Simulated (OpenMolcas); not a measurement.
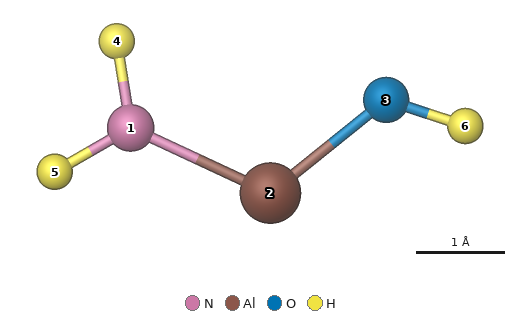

The structure (ball-and-stick view, seen at a tilt; atoms are numbered from 1 in the order of the input). Sticks mark near contacts.

## Excited-state calculation of AlNH₃O (part 1 of 4)

System: AlNH₃O, multiplicity 2, SMILES [NH2][Al][OH].
Method: NEVPT2/ANO-XS-VDZP, DKH2 (OpenMolcas 26.06).

The geometry comes from this level: PBE0-D4/def2-TZVP.

The program's output:
```
--- Start Module: gateway ---

                                              &GATEWAY

                       available to each process: 1.9 GB of memory, 1 thread

++    Symmetry information:
      ---------------------

                    Character Table for C1

                             E
                    a        1  x, y, xy, Rz, z, xz, Ry, yz, Rx, I
--

++    Basis set information:
      ----------------------

      Basis set label: N.ANO-XS...3S2P1D.

      Electronic valence basis set:
      ------------------
      Associated Effective Charge   7.000000 au
      Associated Actual Charge      7.000000 au
      Nuclear Model: Finite nucleus - Gaussian distribution
        Gaussian exponent, Xi/bohr**(-2):  6.28656E+08

      Shell  nPrim  nBasis  Cartesian Spherical Contaminant
         s       8       3        X
         p       4       2        X
         d       1       1                 X

      Basis set label: AL.ANO-XS...4S3P1D.

      Electronic valence basis set:
      ------------------
      Associated Effective Charge  13.000000 au
      Associated Actual Charge     13.000000 au
      Nuclear Model: Finite nucleus - Gaussian distribution
        Gaussian exponent, Xi/bohr**(-2):  4.43360E+08

      Shell  nPrim  nBasis  Cartesian Spherical Contaminant
         s      11       4        X
         p       7       3        X
         d       1       1                 X

      Basis set label: O.ANO-XS...3S2P1D.

      Electronic valence basis set:
      ------------------
      Associated Effective Charge   8.000000 au
      Associated Actual Charge      8.000000 au
      Nuclear Model: Finite nucleus - Gaussian distribution
        Gaussian exponent, Xi/bohr**(-2):  5.86314E+08

      Shell  nPrim  nBasis  Cartesian Spherical Contaminant
         s       8       3        X
         p       4       2        X
         d       1       1                 X

      Basis set label: H.ANO-XS...2S1P.

      Electronic valence basis set:
      ------------------
      Associated Effective Charge   1.000000 au
      Associated Actual Charge      1.000000 au
      Nuclear Model: Finite nucleus - Gaussian distribution
        Gaussian exponent, Xi/bohr**(-2):  2.12482E+09

      Shell  nPrim  nBasis  Cartesian Spherical Contaminant
         s       4       2        X
         p       1       1        X
--

++    Molecular structure info:
      -------------------------

                    ************************************************
                    **** Cartesian Coordinates / bohr, angstrom ****
                    ************************************************

     Center  Label                x              y              z                     x              y              z
        1      N1               0.000000       0.000000       0.000000              0.000000       0.000000       0.000000
        2      AL2              0.000000       0.000000       3.342973              0.000000       0.000000       1.769025
        3      O3               2.894751       0.000000       4.759638              1.531836       0.000000       2.518692
        4      H4               1.577811       0.000055      -1.069430              0.834942       0.000029      -0.565918
        5      H5              -1.558386       0.000022      -1.089209             -0.824662       0.000012      -0.576385
        6      H6               3.106264      -0.000029       6.552897              1.643764      -0.000015       3.467644

                    ***************************************
                    *    InterNuclear Distances / bohr    *
                    ***************************************

               1 N1            2 AL2           3 O3            4 H4            5 H5            6 H6
    1 N1       0.000000
    2 AL2      3.342973        0.000000
    3 O3       5.570793        3.222813        0.000000
    4 H4       1.906087        4.686020        5.975982        0.000000
    5 H5       1.901301        4.698170        7.351152        3.136260        0.000000
    6 H6       7.251851        4.466821        1.805690        7.774062        8.953254        0.000000

                    *******************************************
                    *    InterNuclear Distances / angstrom    *
                    *******************************************

               1 N1            2 AL2           3 O3            4 H4            5 H5            6 H6
    1 N1       0.000000
    2 AL2      1.769025        0.000000
    3 O3       2.947937        1.705439        0.000000
    4 H4       1.008658        2.479735        3.162353        0.000000
    5 H5       1.006125        2.486165        3.890062        1.659637        0.000000
    6 H6       3.837514        2.363740        0.955530        4.113856        4.737858        0.000000

                    **************************************
                    *    Valence Bond Angles / degree    *
                    **************************************
                          Atom centers                 Phi
                      4 H4       1 N1       5 H5       110.92
--

            Nuclear Potential Energy             93.73122665 au

--- Stop Module: gateway /rc=_RC_ALL_IS_WELL_ ---

--- Start Module: seward ---

                                              &SEWARD

                       available to each process: 1.9 GB of memory, 1 thread

               SEWARD will generate:
                  Multipole Moment integrals up to order  2
                  Kinetic Energy integrals
                  Nuclear Attraction integrals (finite nuclei - Gaussian type)
                  One-Electron Hamiltonian integrals
                  Velocity integrals
                  Relativistic Douglas-Kroll-Hess integrals:
                    - Parametrization         : EXP
                    - DKH order of Hamiltonian: 2
                    - DKH order of Properties : 0
                         - multipole moment operators
                         - electric potential operators
                         - contact operators
                  Orbital angular momentum around (  0.8241   0.0000   2.8458 )
                  Velocity quadrupole around (  0.8241   0.0000   2.8458 )
                  RI decomposed two-electron repulsion integrals stored Cholesky style
                   - acCD auxiliary basis
                   - CD Threshold:   1.00E-04

                   Integrals are discarded if absolute value <: 1.00E-14
                   Integral cutoff threshold is set to       <: 1.00E-16

            Nuclear Potential Energy             93.73122665 au

      Basis set specifications :
      Symmetry species         a
      Basis functions           61

--- Stop Module: seward /rc=_RC_ALL_IS_WELL_ ---

--- Start Module: rasscf ---

                                              &RASSCF

                       available to each process: 1.9 GB of memory, 1 thread

      Header of the ONEINT file:
      --------------------------

      OrdInt status: non-squared

      Cartesian coordinates in angstrom:
      -----------------------------------------------------
      No.  Label        X            Y            Z
      -----------------------------------------------------
       1   N1         0.00000000   0.00000000   0.00000000
       2   AL2        0.00000000   0.00000000   1.76902500
       3   O3         1.53183611   0.00000000   2.51869181
       4   H4         0.83494177   0.00002900  -0.56591801
       5   H5        -0.82466248   0.00001171  -0.57638469
       6   H6         1.64376437  -0.00001528   3.46764367
      -----------------------------------------------------
      Nuclear repulsion energy =   93.73122665

++    Wave function specifications:
      -----------------------------

      Number of closed shell electrons          28
      Number of electrons in active shells       3
      Max number of holes in RAS1 space          0
      Max nr of electrons in RAS3 space          0
      Number of inactive orbitals               14
      Number of active orbitals                  3
      Number of secondary orbitals              44
      Spin quantum number                      0.5
      State symmetry                             1
--

++    Orbital specifications:
      -----------------------

      Symmetry species                           1
                                                 a
      Frozen orbitals                            0
      Inactive orbitals                         14
      Active orbitals                            3
      RAS1 orbitals                              0
      RAS2 orbitals                              3
      RAS3 orbitals                              0
      Secondary orbitals                        44
      Deleted orbitals                           0
      Number of basis functions                 61
--

++    CI expansion specifications:
      ----------------------------

      Number of CSFs                             8
      Number of determinants                     9
      Number of root(s) required                 3
      Root chosen for geometry opt.              3
      CI roots used                              1     2     3
      weights                                0.333 0.333 0.333
      highest root included in the CI            3
      max. size of the explicit Hamiltonian      8
--

++    Optimization specifications:
      ----------------------------

      RASSCF algorithm: LK RI/DF
      Maximum number of macro iterations       200
      Maximum number of SX iterations          100
      Threshold for RASSCF energy            1.000E-08
      Threshold for max MO rotation          1.000E-01
      Threshold for max BLB element          1.000E-04
      Level shift parameter                  5.000E-01
      Make Quasi-Newton update
--

      The MO-coefficients are taken from the file:
      step2.RasOrb
      Title: RASSCF average (pseudo-natural) orbitals

      Total molecular charge    0.00

      ************************************************************************************************************************
      *                                            Wave function control section                                             *
      ************************************************************************************************************************

                                         RASSCF iterations: Energy and convergence statistics
                                         ----------------------------------------------------

          iter iter root      energy       change     param      element    value   shift minimum  type update hh:mm:ss
 Nr of preliminary CI iterations:   1
        1   1    3    0  -373.42582190    0.00E+00   2.35E-06   14  17 1 -2.47E-06   0.34   0.00    SX    NO    0:00:00
        2   1    2    0  -373.42582190   -6.00E-11   1.34E-06   14  17 1 -1.54E-06   0.34   0.00    SX    NO    0:00:00
        3   1    2    0  -373.42582190    6.88E-12   7.58E-07   14  17 1 -9.11E-07   0.34   0.00    SX    NO    0:00:00
        4   1    2    0  -373.42582190   -2.13E-11   4.32E-07   14  17 1 -5.57E-07   0.34   0.00    SX    NO    0:00:00
      Convergence after  4 iterations
        5   1    2    0  -373.42582190   -4.95E-12   4.32E-07   14  17 1 -3.36E-07   0.34   0.00    SX    NO    0:00:00

      ************************************************************************************************************************
                                                      Wave function printout:
                       occupation of active orbitals, and spin coupling of open shells (u,d: Spin up or down)
      ************************************************************************************************************************

      Note: transformation to natural orbitals
      has been made, which may change the order of the CSFs.

      printout of CI-coefficients larger than  0.05 for root  1
      energy=    -373.520100
      conf/sym  111     Coeff  Weight
             1  2u0  -0.99356 0.98716
             4  udu   0.09193 0.00845

      printout of CI-coefficients larger than  0.05 for root  2
      energy=    -373.397082
      conf/sym  111     Coeff  Weight
             2  u20  -0.91460 0.83650
             3  20u   0.33405 0.11159
             5  02u  -0.12716 0.01617
             7  u02   0.18906 0.03574

      printout of CI-coefficients larger than  0.05 for root  3
      energy=    -373.360284
      conf/sym  111     Coeff  Weight
             2  u20   0.32808 0.10763
             3  20u   0.94243 0.88817
             7  u02  -0.05338 0.00285

      Natural orbitals and occupation numbers for root  1
      sym 1:   1.991684   1.000000   0.008316

      Natural orbitals and occupation numbers for root  2
      sym 1:   1.098558   1.705337   0.196105

      Natural orbitals and occupation numbers for root  3
      sym 1:   1.890730   0.217959   0.891311

      ************************************************************************************************************************
      *                                                    Final results                                                     *
      ************************************************************************************************************************

++    Final optimization conditions:
      ------------------------------

      Average CI energy                            -373.42582190
      RASSCF energy for state  3                   -373.36028397
      Super-CI energy                                -0.00000000
      RASSCF energy change                           -0.00000000
      Max change in MO coefficients              -5.825E-07
      Max non-diagonal density matrix element     4.323E-07
      Maximum BLB matrix element                 -3.356E-07
      (orbital pair  14,  17 in symmetry   1)
      Norm of electronic gradient            1.325E-01
--

      Final state energy(ies):
      ------------------------

::    RASSCF root number  1 Total energy:   -373.52010014
::    RASSCF root number  2 Total energy:   -373.39708159
::    RASSCF root number  3 Total energy:   -373.36028397

++    Molecular orbitals:
      -------------------

      Pseudonatural active orbitals and approximate occupation numbers

      Molecular orbitals for symmetry species 1: a

      Orbital                 1         2         3         4         5         6         7         8         9        10
      Energy           -58.5946  -20.5245  -15.5938   -4.9063   -3.2001   -3.1995   -3.1987   -1.2840   -1.1519   -0.6877
      Occ. No.           2.0000    2.0000    2.0000    2.0000    2.0000    2.0000    2.0000    2.0000    2.0000    2.0000
```

Timing: the OpenMolcas run behind this (6 atoms in its input) took 4.8 s of wall time on one thread of Intel Xeon Platinum 8259CL (Skylake/Cascade Lake). Launch command: `pymolcas step10.input > step10.log`. The host was shared with other jobs, which can slow a run.
